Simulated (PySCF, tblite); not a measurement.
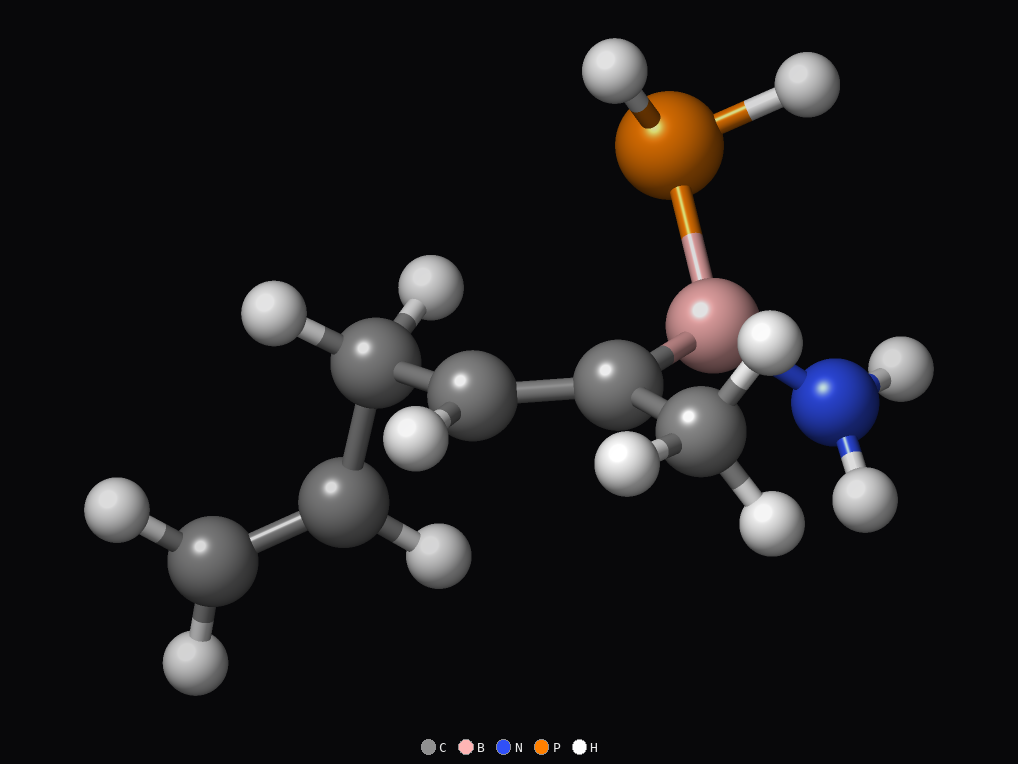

A ball-and-stick model of a molecule.

The geometry was computed by an optimisation with GFN2-xTB. A GFN2-xTB frequency run at this geometry shows a minimum.

What does the picture show?

The molecule is C₆H₁₃BNP. Its SMILES string is `C=CC/C=C(/C)B(N)P`. It has no ring. Among its groups: alkene. The point group is C1. Coordination: 4 C trigonal planar; 2 C tetrahedral; 1 B trigonal planar; 1 N trigonal planar; 1 P trigonal pyramidal.

More results for the same structure follow; atom numbers are the same in all pictures, views and colours differ.

**Electronic properties**

A GFN2-xTB frequency run at this geometry shows a minimum. Properties computed with PBE0/pcSseg-1, gas phase (PySCF 2.14.0).

**What is the HOMO–LUMO gap?**

6.17 eV.

**Estimate the HOMO energy (Kohn–Sham orbital).**

−6.61 eV.

**Give the dipole moment at this level.**

2.55 D.

**NMR shielding**

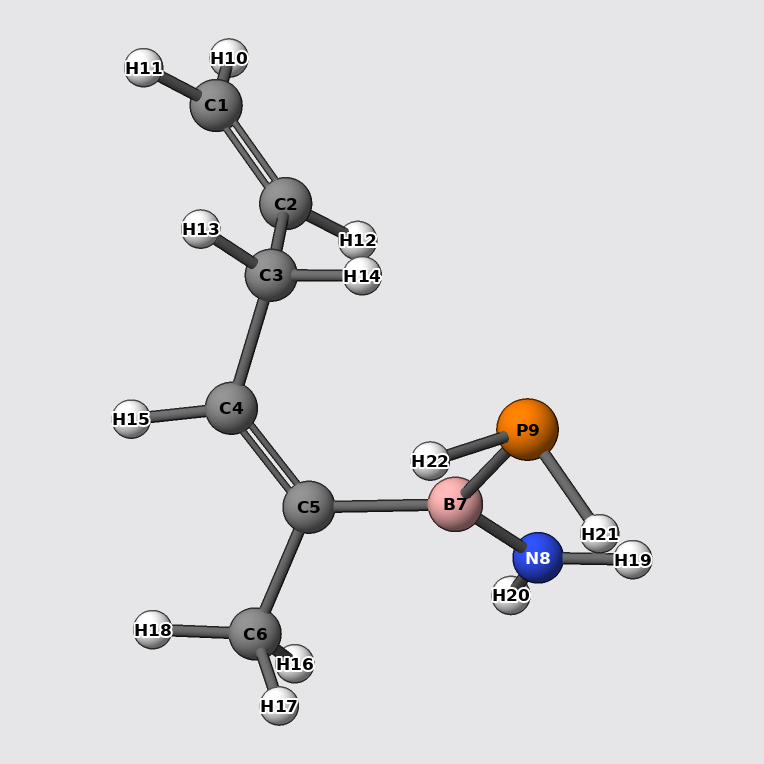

The questions are on isotropic NMR shieldings of the H atoms. A GFN2-xTB frequency run at this geometry shows a minimum. Properties computed with GIAO PBE0/pcSseg-1 NMR shielding, non-relativistic, gas phase (PySCF 2.14.0).

Give the isotropic NMR shieldings of the H atoms atom by atom.

```csv
atom,σ (ppm)
H10,26.59
H11,26.46
H12,26.04
H13,29.16
H14,28.18
H15,25.67
H16,29.87
H17,29.78
H18,30.04
H19,27.50
H20,27.46
H21,29.94
H22,30.09
```

**Quadrupole coupling**

A GFN2-xTB frequency run at this geometry shows a minimum. Electric field gradients from the ground-state density, PBE0/pcSseg-1 (PySCF 2.14.0), non-relativistic apart from any core potentials.

Give the largest field-gradient component, the quadrupole coupling constant and the asymmetry for 11B at B7 (Q = 40.59 mb), 14N at N8 (Q = 20.44 mb), 2H at H10 (Q = 2.86 mb), 2H at H11 (Q = 2.86 mb), 2H at H12 (Q = 2.86 mb), 2H at H13 (Q = 2.86 mb).

```
atom  V_zz (a.u.)  e²qQ/h (MHz)     η
  B7        0.387          3.69  0.24
  N8       −0.639         −3.07  0.62
 H10        0.339         0.228  0.05
 H11        0.336         0.226  0.06
 H12        0.323         0.217  0.06
 H13        0.304         0.204  0.01
```

**Charges**

The questions are on Mulliken charges. A GFN2-xTB frequency run at this geometry shows a minimum. Level of theory: PBE0/pcSseg-1, gas phase (PySCF 2.14.0).

Give the Mulliken charges atom by atom.

```tsv
atom	value (e)
C1	−0.15
C2	−0.22
C3	−0.18
C4	−0.11
C5	−0.41
C6	−0.19
B7	0.32
N8	−0.42
P9	−0.16
H10	0.11
H11	0.11
H12	0.11
H13	0.12
H14	0.17
H15	0.09
H16	0.11
H17	0.12
H18	0.11
H19	0.20
H20	0.19
H21	0.05
H22	0.06
```

Mulliken values depend strongly on the basis set and can even reverse the polarity of a bond. The geometry is semi-empirical. Around B, P such bond lengths and angles can be off by a tenth of an ångström or more and by several degrees, and values that hang on the shape move with them.

Wall times with 22 atoms in the input: PBE0/pcSseg-1 NMR shielding in PySCF, 86 s, on one thread of Arm Neoverse N1. The hosts were shared with other jobs, which can slow a run.
